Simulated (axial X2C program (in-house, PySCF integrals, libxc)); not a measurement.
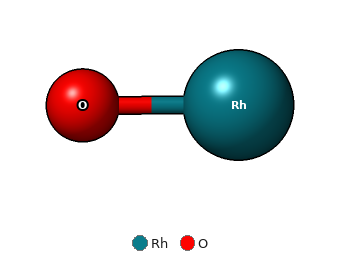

Figure 1. The molecule at the reference distance of 1.640 Å.

Relativistic diatomic calculation for RhO⁺

System: RhO⁺, single determinant with M_S = 2 and |Λ| = 2 (not the lowest found).
Method: PBE0, spin-free X2C-1e, Rh dyall-cv3z, O dyall-av3z (cores contracted) (axial X2C program (in-house, PySCF integrals, libxc)).

### The input
```
{"zs": [45, 8], "q": 1, "bas": ["dyall-cv3z", "dyall-av3z"], "levels": ["PBE0", "HF", "B97-3"], "cc": true, "r0": 1.67, "thr": -2.0, "nmax": 90, "npts": 10, "nst": 2, "ntry": 6}
```

The line is the task of a batch: nuclear charges, charge, bases, the levels to run, a first guess of the distance and further settings. This report covers PBE0 without spin-orbit coupling. The log is that of the reference distance 1.64 Å.

Hardware: 1 thread of Intel Xeon (Granite Rapids), 176 GiB of memory available, shared host.

The run was one of a batch that the task file lists, launched with:
```bash
python <driver script> task.json out
```

### Output
```
spin-free X2C-1e  PBE0
basis functions 204  fitting functions 954  grid points 5073
iter        total energy     max residual
   1      -4849.265133509     3.56e+01
   2      -4851.593135316     3.33e+01
   3      -4853.378274022     2.92e+01
   4      -4855.416710605     2.12e+01
   5      -4857.604950792     1.02e+01
   6      -4857.765871174     3.71e+00
   7      -4857.981615106     3.02e+00
   8      -4858.072269192     3.32e+00
   9      -4858.187765019     1.08e+00
  10      -4858.197330363     9.20e-01
  11      -4858.214623444     1.66e-01
  12      -4858.217708246     3.56e-01
  13      -4858.219357468     8.96e-02
  14      -4858.219606637     5.74e-02
  15      -4858.219717788     3.47e-02
  16      -4858.219752439     1.14e-02
  17      -4858.219763413     7.86e-03
  18      -4858.219768889     8.98e-03
  19      -4858.219773164     6.14e-03
  20      -4858.219775242     4.08e-03
  21      -4858.219776464     1.75e-03
  22      -4858.219776698     1.35e-03
  23      -4858.219776748     5.42e-04
  24      -4858.219776761     2.93e-04
  25      -4858.219776765     1.50e-04
  26      -4858.219776766     1.35e-04
  27      -4858.219776767     1.04e-04
  28      -4858.219776768     4.72e-05
  29      -4858.219776768     3.44e-05
  30      -4858.219776768     2.17e-05
  31      -4858.219776768     8.59e-06
converged
one-electron -6912.13340086  Coulomb 2085.64484050  exact exchange -36.36640555  xc functional -111.52566204  nuclear repulsion 116.16085118
```

### The points of the curve

| R (Å) | E (hartree) | dipole (D; origin at the first atom, positive when the second is positive) | highest filled (eV) | lowest empty (eV) |
| --- | --- | --- | --- | --- |
| 1.542 | −4858.191806 | −1.59 | −14.55 | −12.40 |
| 1.591 | −4858.208962 | −1.68 | −14.69 | −12.25 |
| 1.640 | −4858.219777 | −1.71 | −14.83 | −12.10 |
| 1.697 | −4858.226277 | −1.70 | −14.97 | −11.94 |
| 1.755 | −4858.227926 | −1.63 | −15.11 | −11.78 |

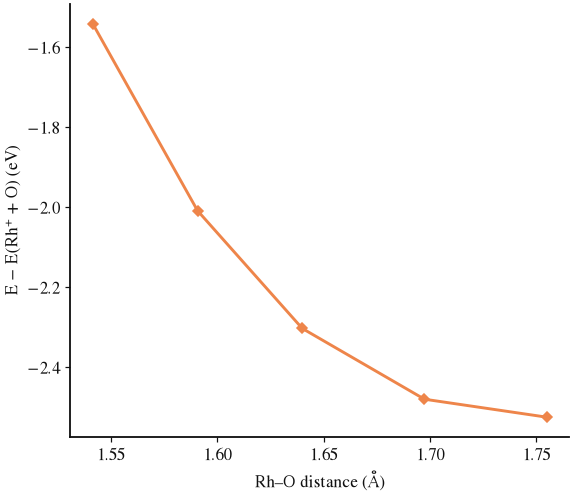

Figure 2. Energy at 5 bond lengths, for one set of occupations held fixed; the line joins the points. The lowest point is at 1.75 Å, the end of the range, so no minimum is bracketed. The lowest point lies 2.52 eV below Rh⁺ + O.

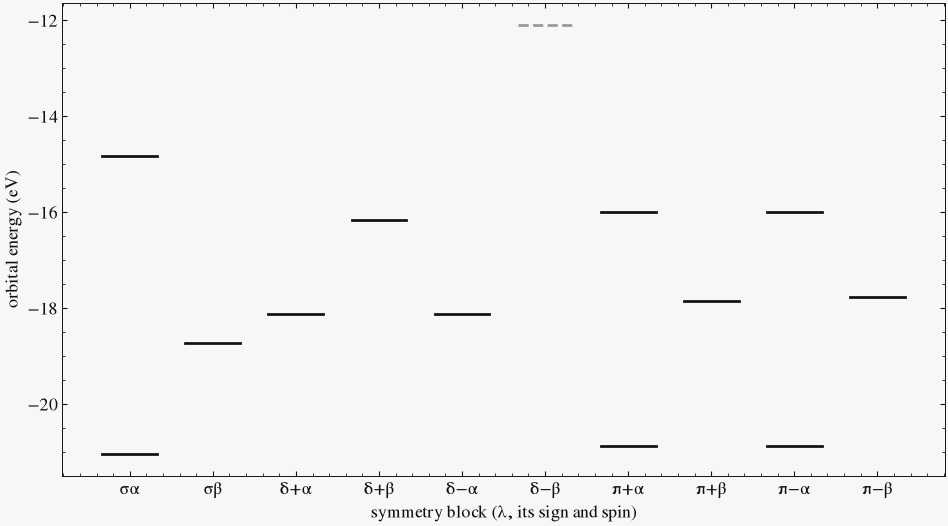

Figure 3. Orbital energies near the frontier at 1.64 Å, filled (solid) and empty (dashed); a label such as π−α means λ = −1 and α spin. The highest filled orbital (σα; 37 % Rh d, 34 % O p) lies at −14.83 eV, the lowest empty one (δ−β; 99 % Rh d) at −12.10 eV.

### Summary

- outcome: converged
- largest ⟨S²⟩ along the curve: 6.01
- wall time: 8.1 s
- peak memory: 0.9 GiB

### Remarks

Caveats: 5 of the 10 points asked for were kept.
